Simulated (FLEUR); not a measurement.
# Anisotropy of 2 ML Fe on Cu(001), 3 substrate layers with FLEUR, part 2 of 2

One state of 2 ML Fe on Cu(001), 3 substrate layers is converged without symmetry. Force theorems then give its anisotropy.

FLEUR MaX-R8.1; PBE; all-electron FLAPW film, Dirac cores, scalar-relativistic bands.

So far. Step 2 (The magnetic state): After 54 cycles the largest moment stands at 2.85 μB.

### 5. Spin–orbit coupling, moments along z

Level of this step: PBE; all-electron FLAPW film, Dirac cores, scalar-relativistic bands with spin-orbit coupling (FLEUR).

Spin–orbit coupling ties the spins to the lattice and lets orbital moments form.

A new self-consistent run of the start ferro ++, with the moments along z. The k list default-1 (kpts.xml, not shown) is a Γ-centred 25×25×1 mesh.

File inp.xml:

```
<?xml version="1.0" encoding="UTF-8" standalone="no"?>
<fleurInput fleurInputVersion="0.39">
   <comment>
      Fe2Cu3
   </comment>
   <calculationSetup>
      <cutoffs Kmax="3.68" Gmax="11.0" GmaxXC="11.0" numbands="165"/>
      <scfLoop itmax="150" minDistance="0.00002" maxIterBroyd="15" imix="Anderson" alpha="0.03" precondParam="0.0" spinf="2.0" sdNocoIR="T"/>
      <coreElectrons ctail="T" frcor="F" kcrel="0" coretail_lmax="0"/>
      <xcFunctional name="pbe" relativisticCorrections="F"/>
      <magnetism jspins="2"/>
      <soc l_soc="T" theta="0.0" phi="0.0" spav="F"/>
      <expertModes spex="0" secvar="F"/>
      <geometryOptimization l_f="F" forcealpha="1.0" forcemix="BFGS" epsdisp="0.00001" epsforce="0.00001"/>
      <ldaU l_linMix="F" mixParam="0.05" spinf="1.0"/>
   </calculationSetup>
   <cell>
      <bzIntegration valenceElectrons="65.0" mode="hist" fermiSmearingEnergy="0.00183747">
         <kPointListSelection listName="default-1"/>
         <xi:include xmlns:xi="http://www.w3.org/2001/XInclude" href="kpts.xml"> </xi:include>
      </bzIntegration>
      <xi:include xmlns:xi="http://www.w3.org/2001/XInclude" href="sym.xml"> </xi:include>
      <filmLattice scale="1.0" dVac="18.73" dTilda="21.23">
         <bravaisMatrixFilm>
            <row-1>    4.8305179197025199     0.0000000000000000</row-1>
            <row-2>    0.0000000000000000     4.8305179197025199</row-2>
         </bravaisMatrixFilm>
         <vacuumEnergyParameters vacuum="1" spinUp="-.25" spinDown="-.25"/>
         <vacuumEnergyParameters vacuum="2" spinUp="-.25" spinDown="-.25"/>
      </filmLattice>
   </cell>
   <atomSpecies>
      <species name="Copper (Cu)" element="Cu" atomicNumber="29">
         <mtSphere radius="2.29" gridPoints="757" logIncrement="0.016"/>
         <atomicCutoffs lmax="8" lnonsphr="6"/>
         <electronConfig flipSpins="F">
            <coreConfig>(1s1/2) (2s1/2) (2p1/2) (2p3/2) (3s1/2) (3p1/2) (3p3/2)</coreConfig>
            <valenceConfig>(4s1/2) (3d3/2) (3d5/2)</valenceConfig>
            <stateOccupation state="(4s1/2)" spinUp="0.500000" spinDown="0.500000"/>
         </electronConfig>
         <energyParameters s="4" p="4" d="3" f="4"/>
      </species>
      <species name="Iron (Fe) 2.801" element="Fe" atomicNumber="26">
         <mtSphere radius="2.23" gridPoints="737" logIncrement="0.016"/>
         <atomicCutoffs lmax="8" lnonsphr="6"/>
         <electronConfig flipSpins="F">
            <coreConfig>(1s1/2) (2s1/2) (2p1/2) (2p3/2)</coreConfig>
            <valenceConfig>(3s1/2) (3p1/2) (3p3/2) (4s1/2) (3d3/2) (3d5/2)</valenceConfig>
            <stateOccupation state="(3d3/2)" spinUp="1.4005" spinDown="0.9995"/>
            <stateOccupation state="(3d5/2)" spinUp="3.0" spinDown="0.6"/>
         </electronConfig>
         <energyParameters s="4" p="4" d="3" f="4"/>
         <lo type="SCLO" l="0" n="3" eDeriv="0"/>
         <lo type="SCLO" l="1" n="3" eDeriv="0"/>
      </species>
   </atomSpecies>
   <atomGroups>
      <atomGroup species="Copper (Cu)">
         <filmPos label="                   1">.0000000000 .0000000000 -6.6766391435</filmPos>
         <force calculate="T" relaxXYZ="TTT"/>
      </atomGroup>
      <atomGroup species="Copper (Cu)">
         <filmPos label="                   2">1.000/2.000 1.000/2.000 -3.2609499377</filmPos>
         <force calculate="T" relaxXYZ="TTT"/>
      </atomGroup>
      <atomGroup species="Copper (Cu)">
         <filmPos label="                   3">.0000000000 .0000000000 .1547392681</filmPos>
         <force calculate="T" relaxXYZ="TTT"/>
      </atomGroup>
      <atomGroup species="Iron (Fe) 2.801">
         <filmPos label="                   4">1.000/2.000 1.000/2.000 3.4677997543</filmPos>
         <force calculate="T" relaxXYZ="TTT"/>
      </atomGroup>
      <atomGroup species="Iron (Fe) 2.801">
         <filmPos label="                   5">.0000000000 .0000000000 6.6766391435</filmPos>
         <force calculate="T" relaxXYZ="TTT"/>
      </atomGroup>
   </atomGroups>
   <output dos="F" band="F" slice="F">
      <bandDOS minEnergy="-.5*Htr" maxEnergy="0.5*Htr" sigma="0.015" storeEVData="T"/>
      <plotting iplot="0" polar="F">
         <plot TwoD="T" vec1="  1.0  0.0  0.0" vec2="  0.0  1.0  0.0" vec3="  0.0  0.0  1.0" zero="  0.0  0.0 -0.5" file="plot"/>
      </plotting>
      <moessbauerParams electricFieldGradient="F" isomerShift="F" coreHyperfine="F" valenceHyperfine="F"/>
   </output>
</fleurInput>
```

File crystal.txt:

```
Fe2Cu3
&input film=T cartesian=F /
2.55620000000  0.00000000000  0.00000000000
0.00000000000  2.55620000000  0.00000000000
0.00000000000  0.00000000000  1.00000000000
1.8897261246
1.0 1.0 1.0

5
29 0.00000000000  0.00000000000  -6.67663914352
29 0.50000000000  0.50000000000  -3.26094993771
29 0.00000000000  0.00000000000  0.15473926811
26 0.50000000000  0.50000000000  3.46779975430 : 2.801
26 0.00000000000  0.00000000000  6.67663914352 : 2.801

&soc 0.0000000 0.0000000 /
&kpt div1=25 div2=25 div3=1 gamma=T /
```

Command:

```sh
> OMP_NUM_THREADS=1 inpgen -f crystal.txt > inpgen.log  # inp.xml is then edited as shown
> OMP_NUM_THREADS=1 mpirun -n 4 fleur_MPI > fleur.log
```

Output:

```text
[banner, memory and clock lines left out]
Welcome to FLEUR        (www.flapw.de)
      MaX-Release 8.1          (www.max-centre.eu)

 ========== k-point set info ==========
 Selected k-point list: default-1
 k-point list type: mesh
 0 x 0 x 0
 Number of k points: 160

 [... set-up left out ...]
 Iteration:     1   Distance:     154.87099629 me/bohr^3
 Iteration:     2   Distance:     142.91951911 me/bohr^3
 Iteration:     3   Distance:     116.73273279 me/bohr^3
 Iteration:     4   Distance:      52.74424493 me/bohr^3
 Iteration:     5   Distance:      20.94579472 me/bohr^3
 Iteration:     6   Distance:      17.82130854 me/bohr^3
 Iteration:     7   Distance:      16.91052086 me/bohr^3
 Iteration:     8   Distance:      16.58679738 me/bohr^3
 Iteration:     9   Distance:      20.95618871 me/bohr^3
 Iteration:    10   Distance:      15.55971655 me/bohr^3
[... 34 iterations left out ...]
 Iteration:    45   Distance:       0.00041546 me/bohr^3
 Iteration:    46   Distance:       0.00022744 me/bohr^3
 Iteration:    47   Distance:       0.00024489 me/bohr^3
 Iteration:    48   Distance:       0.00022356 me/bohr^3
 Iteration:    49   Distance:       0.00020007 me/bohr^3
 Iteration:    50   Distance:       0.00019215 me/bohr^3
 Iteration:    51   Distance:       0.00010177 me/bohr^3
 Iteration:    52   Distance:       0.00005749 me/bohr^3
 Iteration:    53   Distance:       0.00006099 me/bohr^3
 Iteration:    54   Distance:       0.00001593 me/bohr^3

 ********************************************************************
 Run finished successfully
 Stop message:
   all done
 ********************************************************************

--- out.xml (last complete iteration) ---
<iteration numberForCurrentRun="   54" overallNumber="   54">
         [... left out ...]
         <bandgap value="0.0000000000" units="eV"/>
         <sumValenceSingleParticleEnergies value="-51.6293875625" units="Htr"/>
         <FermiEnergy value="-0.1606683918" units="Htr"/>
         [... left out ...]
         <magneticMomentsInMTSpheres units="muBohr">
            <globalMagMoment atomType="1" vec="0.00000   0.00000  -0.00387"/>
            <globalMagMoment atomType="2" vec="0.00000   0.00000  -0.00966"/>
            <globalMagMoment atomType="3" vec="0.00000   0.00000   0.06667"/>
            <globalMagMoment atomType="4" vec="0.00000   0.00000   2.55702"/>
            <globalMagMoment atomType="5" vec="0.00000   0.00000   2.80991"/>
         </magneticMomentsInMTSpheres>
         <orbitalMomentsInMTSpheres units="muBohr">
            <globalMagMoment atomType="1" vec="0.00000   0.00000   0.00035"/>
            <globalMagMoment atomType="2" vec="0.00000   0.00000  -0.00020"/>
            <globalMagMoment atomType="3" vec="0.00000   0.00000   0.00372"/>
            <globalMagMoment atomType="4" vec="0.00000   0.00000   0.06537"/>
            <globalMagMoment atomType="5" vec="0.00000   0.00000   0.07620"/>
         </orbitalMomentsInMTSpheres>
         [... left out ...]
         <totalEnergy value="    -7510.6461675184" units="Htr">
            <sumOfEigenvalues value="    -4376.1907429227">
               <coreElectrons value="-4324.5613553603"/>
               <valenceElectrons value="-51.6293875625"/>
            </sumOfEigenvalues>
         [... left out ...]
            <freeEnergy value="-7510.6474427496"/>
            <extrapolationTo0K value="-7510.6468051340"/>
         </totalEnergy>
         <densityConvergence units="me/bohr^3">
            <chargeDensity spin="1" distance="0.0000103273"/>
            <chargeDensity spin="2" distance="0.0000086906"/>
            <overallChargeDensity distance="0.0000159305"/>
            <spinDensity distance="0.0000105157"/>
         </densityConvergence>
      </iteration>
```

The job ended after 34 min (4 MPI ranks of Arm Neoverse V1, shared host; peak memory 1.2 GiB; 2.3 h of CPU time).

Spin moment in the muffin-tin sphere by atom:

| atom | spin moment in the muffin-tin sphere (μB) |
| --- | --- |
| Cu1 | 0.00 |
| Cu2 | -0.01 |
| Cu3 | 0.07 |
| Fe4 | 2.56 |
| Fe5 | 2.81 |

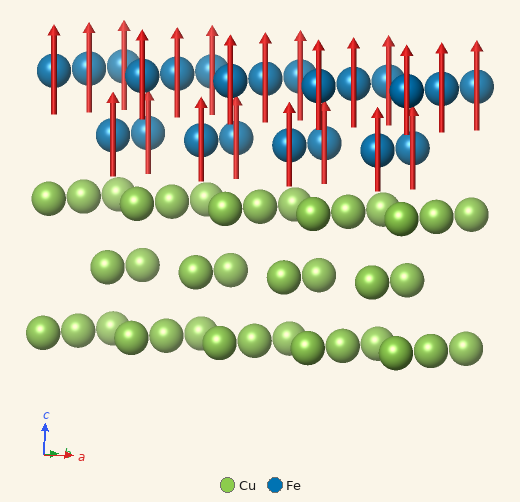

Spin moment in the muffin-tin sphere as arrows, the longest 2.81 μB. Up and down stand for the sign. Arrows give size and sign along the axis of quantisation, drawn up and down the page. 4×2×1 cells are drawn. Some periodic images of atoms are drawn too.

Numbers from this step:

```yaml
free_energy: -204375.1285 eV
program_s_band_gap_on_this_mesh_in_a_metal_only_a_level_spacing: 0 eV
magnetization: 5.432 μB
final_state: ferromagnetic
orbital_moment_along_the_spin: 0.0762 μB
```

Orbital moment in the sphere, along the spin axis by atom:

| atom | orbital moment in the sphere, along the spin axis (μB) |
| --- | --- |
| Cu1 | 0.0003 |
| Cu2 | -0.0002 |
| Cu3 | 0.0037 |
| Fe4 | 0.0654 |
| Fe5 | 0.0762 |

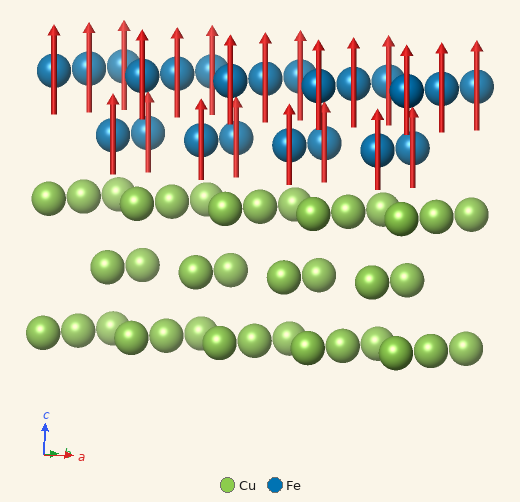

Orbital moment in the sphere, along the spin axis as arrows, the longest 0.0762 μB. Up and down stand for the sign. Arrows give size and sign along the axis of quantisation, drawn up and down the page. 4×2×1 cells are drawn. Some periodic images of atoms are drawn too.

### 6. Outcome

| Item | Value |
| --- | --- |
| reference state | ferromagnetic |
| largest sphere moment | 2.85 μB |
| easy direction of those tried | the plane normal to z |
| energy along x less z, force theorem | -0.105 meV a primitive cell |
| orbital moment on the atom of largest spin, along its spin (spin–orbit run) | 0.0762 μB |

In words: By the force theorem the moments prefer the plane normal to z, with no direction in it resolved; shape anisotropy is not in it, and in a film it favours the plane. The difference for the second direction goes from -0.044 meV (mesh 16×16×1, 145 states, 9.3 min of CPU time) to -0.11 meV (mesh 25×25×1, 145 states, 23 min), so it is not converged. The orbital moment is parallel to the spin. The state was typed, and no other order was converged beside it, so it need not be the ground state. A substrate of 3 unrelaxed layers is a model; thickness and relaxation can move these numbers.

[Logs and program files are shortened in this print: banners, set-up blocks, solver, clock and traceback lines can be left out without a mark of their own.]

[Logs are printed without paths, hosts, clocks, repeated set-up lines and the standing remarks that a program may print on its own settings, such as how far it seeks lower states.]

[Hosts, paths, dates, database ids (printed as entryN), source tags and the programs' standing remarks are cut or masked in the printed files.]

[Where a cell is said to come from a database of computed structures, the database is the Materials Project.]
